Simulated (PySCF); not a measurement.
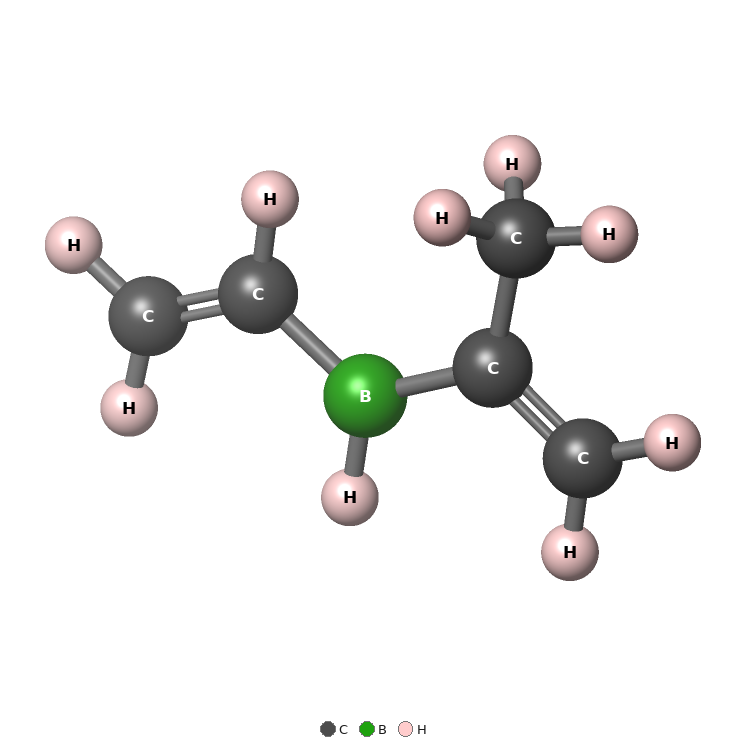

The geometry was computed by an optimisation with GFN2-xTB. No frequency run is at hand to confirm it as a minimum. Level of theory: PBE0/def2-SVPD, gas phase (PySCF 2.14.0). Excitations: vertical, linear response.

What does the calculation give?

The species is C₅H₉B (`C=CBC(=C)C`).
- dipole moment: 0.60 D
- HOMO energy (Kohn–Sham orbital): −7.58 eV
- LUMO energy (Kohn–Sham orbital): −2.08 eV
- HOMO–LUMO gap: 5.50 eV
- mean static polarisability: 80.1 bohr³
- lowest vertical singlet excitation: 4.92 eV
- its oscillator strength: 0.334

The geometry is semi-empirical. Around B such bond lengths and angles can be off by a tenth of an ångström or more and by several degrees, and values that hang on the shape move with them.

Time and hardware: the TDDFT PBE0/def2-SVPD run behind this (15 atoms in its input) took 39 s (wall time) on one thread of Arm Neoverse N1, with a peak memory of 0.77 GiB. The host was shared with other jobs, which can slow a run.
